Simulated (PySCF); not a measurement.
Geometry relaxation of C9H12MoO3 (part 2 of 2)

The same run, continued: C9H12MoO3 (fac-Mo(C2H4)3(CO)3); PBE0-D3(BJ)/def2-SVP geometry optimisation, gas phase (PySCF 2.14.0). 

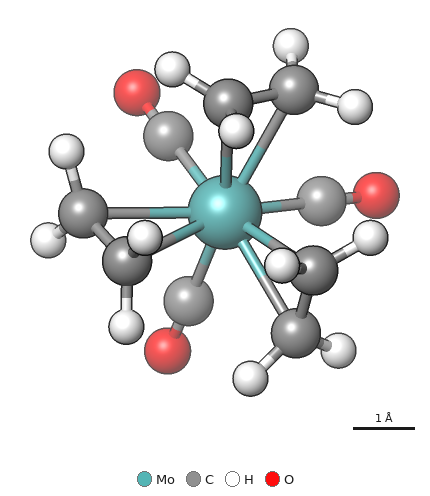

Figure 1. The geometry at step 8 of the log (ball-and-stick view, seen at a tilt).

Trajectory as extended XYZ, continued
```
25
Properties=species:S:1:pos:R:3:forces:R:3 step=6 energy=-17496.92360
Mo   -0.2887   -0.3100   -0.3005   -0.0091   0.0779   0.0609
C     0.2646   -0.3869    2.0372    0.0216  -0.0200  -0.0449
C    -1.1067   -0.5144    1.9972   -0.0222   0.0282   0.0091
H     0.8944   -1.2703    2.1684   -0.0080  -0.0041   0.0031
H     0.7245    0.5734    2.2805    0.0011  -0.0051   0.0035
H    -1.7570    0.3411    2.1940    0.0016  -0.0038   0.0050
H    -1.5865   -1.4925    2.0839    0.0130  -0.0108  -0.0026
C    -0.2451   -0.4300   -2.2808    0.0307  -0.0196   0.0220
O    -0.2413   -0.5260   -3.4273   -0.0063  -0.0063  -0.0202
C     2.0206    0.3074   -0.4205   -0.0013  -0.0162  -0.0190
C     2.0280   -1.0708   -0.4613   -0.0225   0.0090  -0.0117
H     2.1364    0.8826   -1.3426   -0.0009   0.0006   0.0007
H     2.2540    0.8326    0.5079    0.0025   0.0126   0.0107
H     2.2469   -1.6593    0.4322    0.0084  -0.0106  -0.0047
H     2.1247   -1.6044   -1.4100    0.0127  -0.0016  -0.0003
C    -2.2698   -0.3145   -0.4256    0.0238   0.0270   0.0022
O    -3.4158   -0.3317   -0.5251   -0.0190  -0.0155  -0.0117
C    -0.4642    2.0167    0.2554   -0.0279  -0.0067   0.0005
C    -0.5325    1.9878   -1.1205   -0.0165  -0.0357   0.0168
H    -1.3795    2.1151    0.8445    0.0032   0.0042   0.0073
H     0.4652    2.2895    0.7592    0.0104   0.0062   0.0012
H     0.3400    2.2178   -1.7360   -0.0018   0.0017   0.0000
H    -1.4968    2.0406   -1.6321    0.0101   0.0098  -0.0182
C    -0.3704   -2.2908   -0.2536   -0.0151  -0.0812  -0.0222
O    -0.4549   -3.4390   -0.2539    0.0114   0.0601   0.0124
25
Properties=species:S:1:pos:R:3:forces:R:3 step=7 energy=-17496.92442
Mo   -0.2901   -0.3078   -0.2986    0.0085   0.0680   0.0460
C     0.2682   -0.3901    2.0356    0.0222  -0.0037  -0.0439
C    -1.1033   -0.5162    2.0008   -0.0128   0.0108  -0.0037
H     0.8983   -1.2740    2.1617   -0.0080  -0.0069   0.0099
H     0.7297    0.5696    2.2780    0.0038  -0.0046   0.0072
H    -1.7525    0.3394    2.1999   -0.0013  -0.0058   0.0095
H    -1.5816   -1.4953    2.0858    0.0043  -0.0002   0.0011
C    -0.2426   -0.4328   -2.2789    0.0131  -0.0168   0.0735
O    -0.2349   -0.5362   -3.4242   -0.0033  -0.0043  -0.0684
C     2.0205    0.3103   -0.4251   -0.0097   0.0033   0.0010
C     2.0283   -1.0676   -0.4666   -0.0228  -0.0066   0.0002
H     2.1320    0.8860   -1.3474    0.0013   0.0017  -0.0002
H     2.2546    0.8368    0.5031    0.0004  -0.0016  -0.0055
H     2.2500   -1.6578    0.4253    0.0066  -0.0012  -0.0050
H     2.1224   -1.6013   -1.4156    0.0129   0.0033  -0.0042
C    -2.2708   -0.3113   -0.4259    0.0028  -0.0099  -0.0099
O    -3.4163   -0.3332   -0.5315   -0.0021  -0.0005  -0.0016
C    -0.4703    2.0173    0.2592   -0.0019  -0.0044   0.0099
C    -0.5382    1.9872   -1.1168   -0.0146  -0.0222  -0.0044
H    -1.3851    2.1150    0.8492    0.0007   0.0032   0.0024
H     0.4591    2.2939    0.7620   -0.0017  -0.0031  -0.0039
H     0.3339    2.2188   -1.7323    0.0032   0.0044   0.0047
H    -1.5013    2.0405   -1.6307    0.0046   0.0045  -0.0092
C    -0.3695   -2.2897   -0.2505   -0.0091  -0.0192  -0.0102
O    -0.4502   -3.4377   -0.2458    0.0030   0.0119   0.0046
25
Properties=species:S:1:pos:R:3:forces:R:3 step=8 energy=-17496.92489
Mo   -0.2917   -0.3059   -0.2967    0.0196   0.0396   0.0252
C     0.2739   -0.3935    2.0314    0.0055  -0.0008  -0.0254
C    -1.0983   -0.5188    2.0037    0.0013  -0.0011  -0.0116
H     0.9021   -1.2792    2.1541   -0.0022  -0.0029   0.0113
H     0.7377    0.5649    2.2749    0.0040  -0.0041   0.0081
H    -1.7476    0.3354    2.2080   -0.0001  -0.0018   0.0079
H    -1.5740   -1.4993    2.0882   -0.0042   0.0062   0.0037
C    -0.2432   -0.4355   -2.2767    0.0039  -0.0113   0.0474
O    -0.2344   -0.5441   -3.4217   -0.0011  -0.0012  -0.0467
C     2.0172    0.3164   -0.4282   -0.0096   0.0097   0.0055
C     2.0281   -1.0614   -0.4710   -0.0136  -0.0134   0.0025
H     2.1250    0.8928   -1.3504    0.0031   0.0018   0.0001
H     2.2514    0.8438    0.4998    0.0010  -0.0090  -0.0107
H     2.2541   -1.6527    0.4193    0.0019   0.0042  -0.0040
H     2.1232   -1.5939   -1.4206    0.0071   0.0064  -0.0044
C    -2.2719   -0.3117   -0.4260   -0.0185  -0.0221  -0.0085
O    -3.4170   -0.3382   -0.5363    0.0103   0.0062   0.0034
C    -0.4750    2.0167    0.2621    0.0035  -0.0051   0.0136
C    -0.5436    1.9850   -1.1142   -0.0024  -0.0045  -0.0163
H    -1.3885    2.1149    0.8538   -0.0030   0.0019  -0.0008
H     0.4551    2.2955    0.7630   -0.0081  -0.0049  -0.0050
H     0.3290    2.2184   -1.7284    0.0019   0.0046   0.0024
H    -1.5053    2.0395   -1.6306   -0.0010   0.0012   0.0020
C    -0.3692   -2.2888   -0.2478    0.0055   0.0202   0.0035
O    -0.4471   -3.4366   -0.2389   -0.0051  -0.0196  -0.0031
25
Properties=species:S:1:pos:R:3:forces:R:3 step=9 energy=-17496.92518
Mo   -0.2914   -0.3049   -0.2954    0.0153   0.0093   0.0135
C     0.2776   -0.3949    2.0290    0.0020  -0.0018  -0.0100
C    -1.0951   -0.5194    2.0048    0.0045  -0.0067  -0.0124
H     0.9042   -1.2816    2.1521    0.0007  -0.0004   0.0072
H     0.7426    0.5624    2.2746    0.0042  -0.0021   0.0050
H    -1.7446    0.3338    2.2125    0.0029   0.0009   0.0053
H    -1.5697   -1.5003    2.0897   -0.0081   0.0057   0.0036
C    -0.2427   -0.4378   -2.2753   -0.0077  -0.0002  -0.0023
O    -0.2341   -0.5486   -3.4204    0.0019  -0.0004  -0.0013
C     2.0152    0.3207   -0.4316   -0.0090   0.0111  -0.0002
C     2.0283   -1.0572   -0.4759   -0.0058  -0.0102   0.0022
H     2.1208    0.8975   -1.3539    0.0029   0.0033   0.0012
H     2.2508    0.8479    0.4958    0.0021  -0.0071  -0.0041
H     2.2583   -1.6491    0.4128   -0.0006   0.0029  -0.0001
H     2.1244   -1.5878   -1.4266    0.0021   0.0048  -0.0024
C    -2.2724   -0.3143   -0.4237   -0.0158  -0.0195  -0.0104
O    -3.4173   -0.3429   -0.5345    0.0136   0.0053   0.0055
C    -0.4796    2.0151    0.2648    0.0004  -0.0035   0.0020
C    -0.5486    1.9838   -1.1118    0.0033   0.0047  -0.0110
H    -1.3927    2.1122    0.8575   -0.0018   0.0013  -0.0041
H     0.4505    2.2955    0.7647   -0.0049  -0.0030  -0.0011
H     0.3237    2.2200   -1.7253    0.0005   0.0023   0.0022
H    -1.5100    2.0382   -1.6287   -0.0036  -0.0012   0.0052
C    -0.3660   -2.2885   -0.2470    0.0058   0.0230   0.0130
O    -0.4422   -3.4362   -0.2374   -0.0050  -0.0186  -0.0064
```

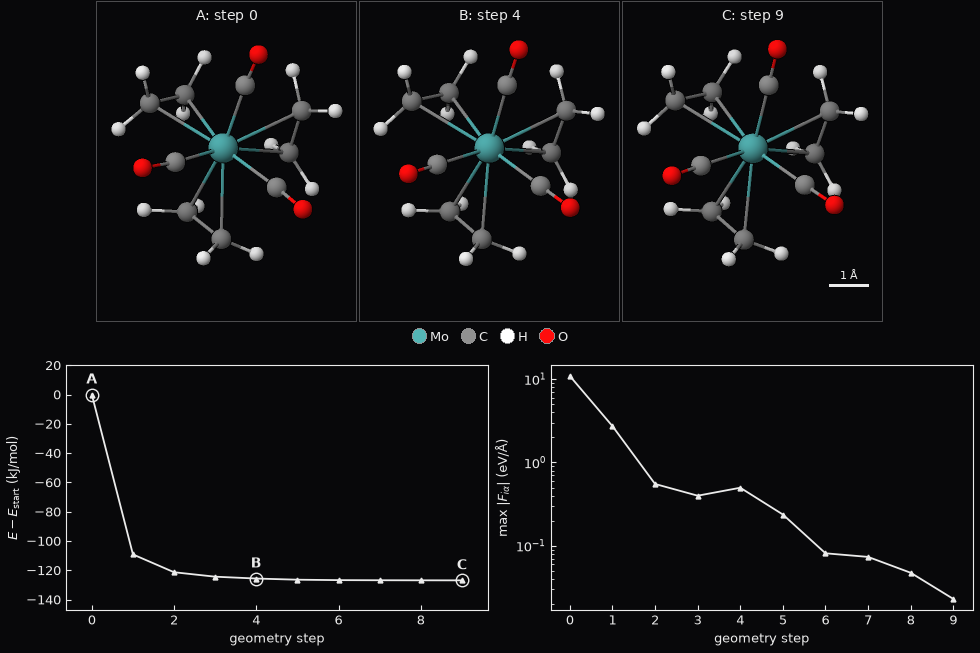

Figure 2. Frames of the relaxation (ball-and-stick view, seen on its broad side) above the curves, on which the letters mark them (steps are counted from 0).

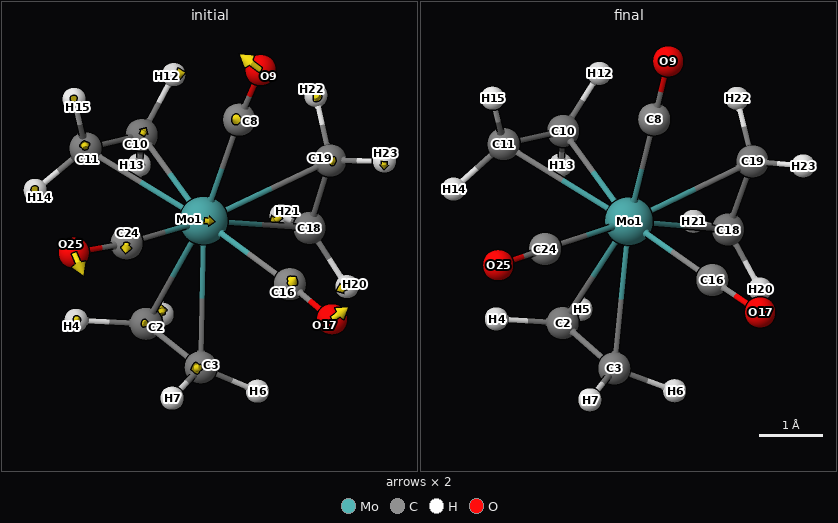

Figure 3. Before (left) and after (right) the relaxation, at one scale (ball-and-stick view, seen on its broad side). The yellow arrows give the displacements, magnified 2 times. The largest move after the best rigid fit is that of O9, 0.25 Å. Largest moves by element: O 0.25 Å, H 0.14 Å, C 0.12 Å, Mo 0.10 Å. Among the contacts that change: Mo1–C11 2.301 → 2.445 Å, Mo1–C24 1.853 → 1.986 Å, Mo1–C10 2.318 → 2.394 Å, C8–O9 1.075 → 1.151 Å. Among the angles that change: Mo1–C16–O17 171.2° → 177.8°, Mo1–C3–H6 114.4° → 107.8°, Mo1–C19–H23 113.7° → 107.3°. The energy falls by 126.9 kJ/mol in 9 geometry steps. Largest force component: 11 eV/Å at the start, 0.023 eV/Å at the end. (Atoms are counted from 1 in the order of the input.)

The PBE0-D3(BJ)/def2-SVP geometry optimisation behind this (25 atoms in its input) took 4.4 min of wall time on 2 threads of Intel Xeon 6975P-C, with a peak memory of 1.7 GiB. The host was shared, so the time is rough.
